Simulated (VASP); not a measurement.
# Electron bands of 2H-WTe₂ monolayer

2H-WTe₂ monolayer, with a = 3.501 Å in the plane. The bands below were computed with PBE in VASP (a plane-wave cutoff of 350 eV and 12 × 12 × 1 k-points). Dots are the computed points. Zero is the top of the valence band.

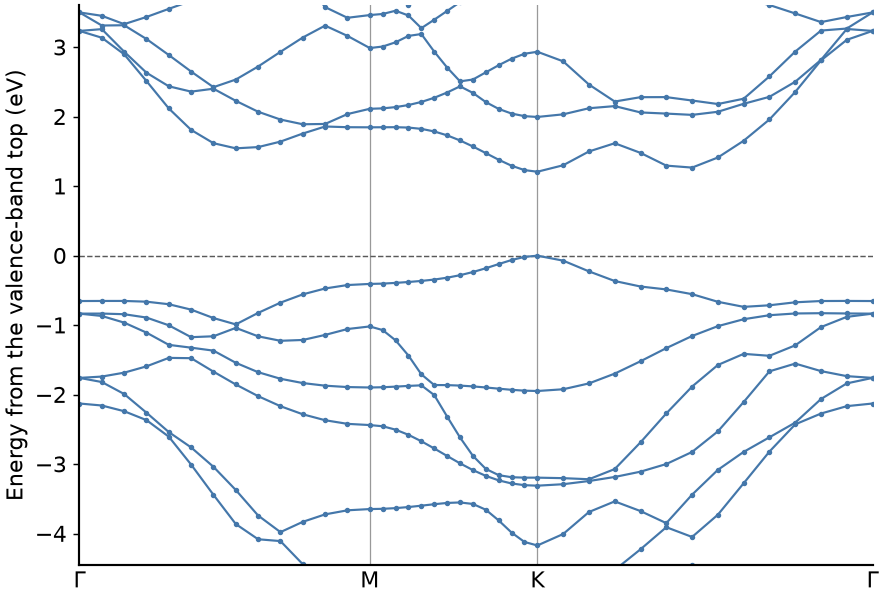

Both band edges lie at K on this path. The gap is 1.21 eV and direct on this path, to within 0.01 eV. Gaps from PBE tend to fall short of measured ones, often by a third or more. Spin–orbit coupling is left out.

Run time: 26 s on 4 MPI ranks of AMD EPYC 7R43 (Zen 3), shared host (VASP, SCF and bands, PBE+D3(BJ), Te2W, 3 atoms, k-mesh 12×12×1, cutoff 350 eV).
